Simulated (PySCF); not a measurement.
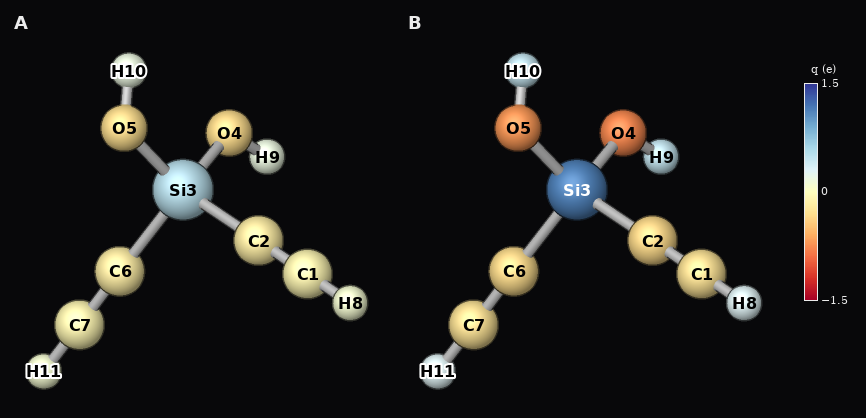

Atomic charges of one calculation by 2 schemes, on one colour scale. Computed geometry: GFN2-xTB optimisation. No frequency run is at hand to confirm it as a minimum. Level of theory: PBE0/pcSseg-1 (PySCF 2.14.0).

### The schemes are ESP-fitted, Hirshfeld. Which panel shows which?

A Hirshfeld, B ESP-fitted.

List the charges (e), one line for each set of equivalent atoms. Atoms whose distances differ by more than 0.02 Å in this geometry are listed apart.

```tsv
atom	Hirshfeld	ESP-fitted
C1	−0.08	−0.25
C2	−0.16	−0.32
Si3	0.51	1.12
O4	−0.31	−0.77
O5	−0.30	−0.69
C6	−0.16	−0.31
C7	−0.08	−0.25
H8	0.10	0.29
H9	0.18	0.45
H10	0.19	0.45
H11	0.10	0.29
```

The geometry is semi-empirical. Around Si such bond lengths and angles can be off by a tenth of an ångström or more and by several degrees, and values that hang on the shape move with them.

Run time: the PBE0/pcSseg-1 NMR shielding run behind this (11 atoms in its input) needed 26 s (wall time) on one thread of Arm Neoverse N1, with a peak memory of 0.7 GiB. The host was shared with other jobs, which can slow a run.
